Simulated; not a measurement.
# Cooling Ta2O5 (98 atoms) from the melt by DFT dynamics, part 7 of 7

Wanted: the structure of Ta2O5 (98 atoms) in the melt and after a fast quench.

Kohn-Sham DFT, r2SCAN, PAW (set soft_2), plane waves.

The cell: 70 O and 28 Ta. Only the Γ point is sampled, in a cell whose shortest periodic width is 11 Å. No spin–orbit coupling is included.

So far, density (g/cm³): step 5 (structure statistics late in the run) 7.49; step 8 (structure statistics late in the run) 7.49; step 10 (structure statistics after relaxation) 7.54.

## (12) Functional HSE06 (420 eV) (continued)

Level of this step: Kohn-Sham DFT, HSE06, PAW (set soft_2), plane waves.

Löwdin charges by element and coordination (they lack the spilled electrons, 0.042 e an atom on average):

| element | coordination | atoms | mean charge (e) | spread | least | most |
| --- | --- | --- | --- | --- | --- | --- |
| O | all | 70 | -0.706 | 0.0468 | -0.793 | -0.611 |
| O | 2 | 48 | -0.68 | 0.0291 | -0.750 | -0.611 |
| O | 3 | 22 | -0.763 | 0.0208 | -0.793 | -0.733 |
| Ta | all | 28 | 1.91 | 0.0277 | 1.85 | 1.96 |
| Ta | 5 | 10 | 1.91 | 0.0242 | 1.86 | 1.95 |
| Ta | 6 | 14 | 1.91 | 0.0307 | 1.85 | 1.96 |
| Ta | 7 | 4 | 1.92 | 0.0235 | 1.88 | 1.94 |

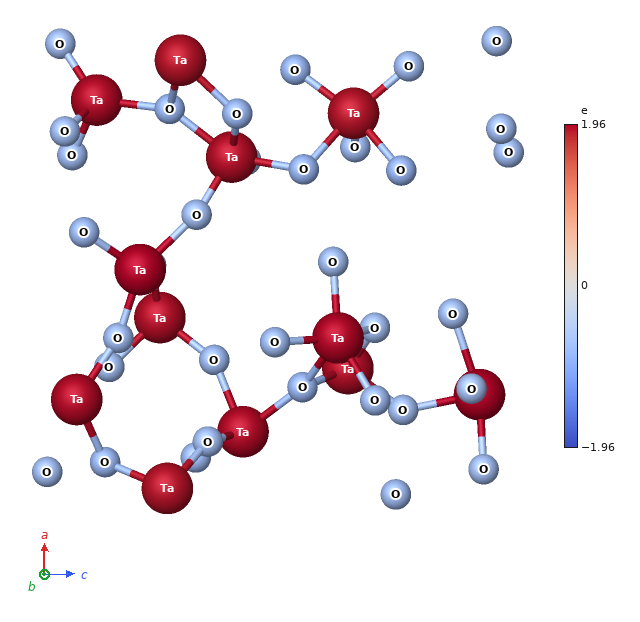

Atoms coloured by Löwdin charge. Drawn is a slice 4 Å thick, seen along the normal of the ac plane. Bonds to atoms that aren't drawn are left out.

States in the cell by windows of 1 eV, zero at the Fermi level; some projections on atomic orbitals stand beside the total:

| from (eV) | to (eV) | total | O p | Ta d |
| --- | --- | --- | --- | --- |
| -14 | -9 | 0.0 | 0.0 | 0.0 |
| -9 | -8 | 27.1 | 18.7 | 6.6 |
| -8 | -7 | 68.2 | 47.2 | 17.7 |
| -7 | -6 | 66.9 | 49.3 | 14.5 |
| -6 | -5 | 63.3 | 50.8 | 9.7 |
| -5 | -4 | 75.2 | 65.1 | 7.5 |
| -4 | -3 | 88.2 | 81.7 | 4.2 |
| -3 | -2 | 31.0 | 29.5 | 0.9 |
| -2 | 2 | 0.0 | 0.0 | 0.0 |
| 2 | 3 | 25.2 | 2.8 | 21.1 |
| 3 | 4 | 46.8 | 7.3 | 36.1 |
| 4 | 5 | 58.4 | 12.0 | 39.4 |

Between -26 and -14 eV lie 140 more states.

The stored curve holds about 560 of the 784 electrons; the rest, give or take the few that broadening carries across the Fermi level, lie in deeper levels below its range.

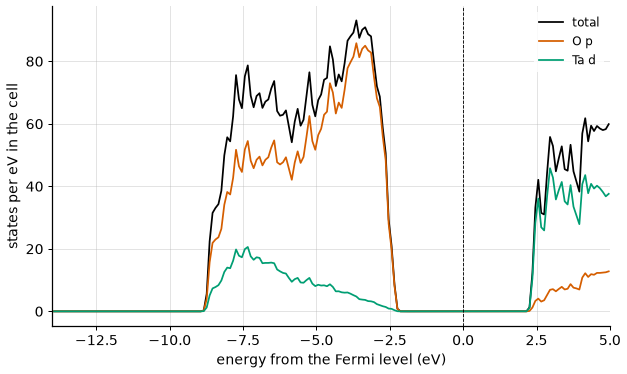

Total and projected density of states, with the broadening of the input.

Not all projections were asked for or kept, so they needn't add up to the total.

The levels nearest the highest filled one (over half full), pooled over k-points and spins:

| level less the highest filled one (eV) | occupation |
| --- | --- |
| -0.250 | 2 |
| -0.237 | 2 |
| -0.214 | 2 |
| -0.192 | 2 |
| -0.0614 | 2 |
| 0 | 2 |
| 4.84 | 0 |
| 4.89 | 0 |
| 4.93 | 0 |
| 4.99 | 0 |
| 5.02 | 0 |
| 5.05 | 0 |

## (13) Results

```
mean temperature, second half (liquid at 2550 K)                                : 2628 K
temperature swing, second half (liquid at 2550 K)                               : 191.7 K
mean pressure, second half (liquid at 2550 K)                                   : 4.103 GPa
slope of the conserved energy against time, by least squares (liquid at 2550 K) : -1.762 meV/atom/ps
mean temperature, second half (held at 300 K)                                   : 305.9 K
temperature swing, second half (held at 300 K)                                  : 24.28 K
slope of the conserved energy against time, by least squares (held at 300 K)    : -0.0458 meV/atom/ps
energy change in the relaxation (cell and atoms relaxed)                        : -51.53 meV/atom
r.m.s. displacement (cell and atoms relaxed)                                    : 0.412 Å
largest displacement (cell and atoms relaxed)                                   : 1.005 Å
free energy per atom                                                            : -3248.4761 eV/atom
density                                                                         : 7.535 g/cm³
pressure                                                                        : 0.005613 GPa
r.m.s. force component                                                          : 0.00608 eV/Å
gap (highest filled to lowest empty level)                                : 3.776 eV
wall time of the 8 DFT runs                                                     : 29 min
```

Melting at 3400 K: by the end of the lags followed (0.28 ps), the least mobile element has a mean square displacement of 0.98 Å², too little over such short lags to show that the memory of the start is lost. Melting at 3400 K: the mean temperature of 4008 K lies well off the 3400 K of the input, so the thermostat hasn't yet brought the run to equilibrium. Liquid at 2550 K: by the end of the lags followed (0.26 ps), the least mobile element has a mean square displacement of 0.66 Å², too little over such short lags to show that the memory of the start is lost. Liquid at 2550 K: the potential energy still drifts by -50 meV/atom between the last two quarters, so the cell isn't at equilibrium and its averages are those of a relaxing fluid. Liquid at 2550 K: counting bonds as in the table, 67 % of O atoms have 2 and 61 % of Ta atoms have 6 bonded neighbours. Quench from 2550 to 300 K: the potential energy falls by 317 meV/atom from the first block (2376 K) to the last (552 K); harmonic vibrations alone would give 236 meV/atom, and the rest comes from structural change and anharmonicity.

Held at 300 K: counting bonds as in the table, 67 % of O atoms have 2 and 61 % of Ta atoms have 6 bonded neighbours. Cell and atoms relaxed: the relaxation changed the energy by -51.5 meV/atom, and atoms moved by 0.41 Å r.m.s., 1.0 Å at most. Cell and atoms relaxed: with the cutoffs above, 69 % of O atoms have 2 and 50 % of Ta atoms have 6 bonded neighbours. The highest filled and lowest empty levels differ by 3.78 eV (at Γ alone); a semilocal functional tends to put such gaps too low. In a disordered cell it changes from sample to sample, and tail or defect levels can set it. HSE06 at the same geometry puts the gap at 4.84 eV, a change of +1.06 eV.

Caveats: The cell was cooled in DFT dynamics at 1339 K/ps, far faster than any laboratory quench, so it likely holds more defects and strain than a real glass. At the set density the liquid holds a mean pressure of 4.1 GPa, so this isn't the functional's own density for the liquid at that temperature.

Calculation beside experiment:

| quantity | measured | this cell | difference | method of the measurement |
| --- | --- | --- | --- | --- |
| nearest O–O distance, glass | 2.7 Å | 2.77 Å | +2.6 % | synchrotron X-ray PDF |
| number of O about Ta, glass | 6.5 | 5.79 | -11.0 % | electron diffraction PDF + RMC refinement |

The cell differs from the measured distances by up to 2.6 % and neighbour counts by up to 11.0 %. Distances of this cell are positions of the first main peak of g(r), or bond means where the peak is narrow; means over all bonds within a cutoff lie farther out for broad shells. The structures come from short DFT dynamics in a small cell, at a density set beforehand until any relaxation of the cell. Our coordination numbers hang on a cutoff, and experiments count neighbours in their own ways.

Measured cost of the runs behind these results (Ta2O5, 98 atoms, k-mesh 1×1×1), all on 1 × NVIDIA GB200 with 32 threads of Arm Neoverse V2, shared host:

| run | level | cutoff | wall time |
| --- | --- | --- | --- |
| cell relaxation | r2SCAN | 500 eV | 23 s |
| SCF and DOS | HSE06 | 420 eV | 14 s |

[Logs are printed without paths, hosts, clocks, repeated set-up lines and the standing remarks that a program may print on its own settings, such as how far it seeks lower states.]

[Hosts, paths, dates, database ids (printed as entryN), source tags and the programs' standing remarks are cut or masked in the printed files.]
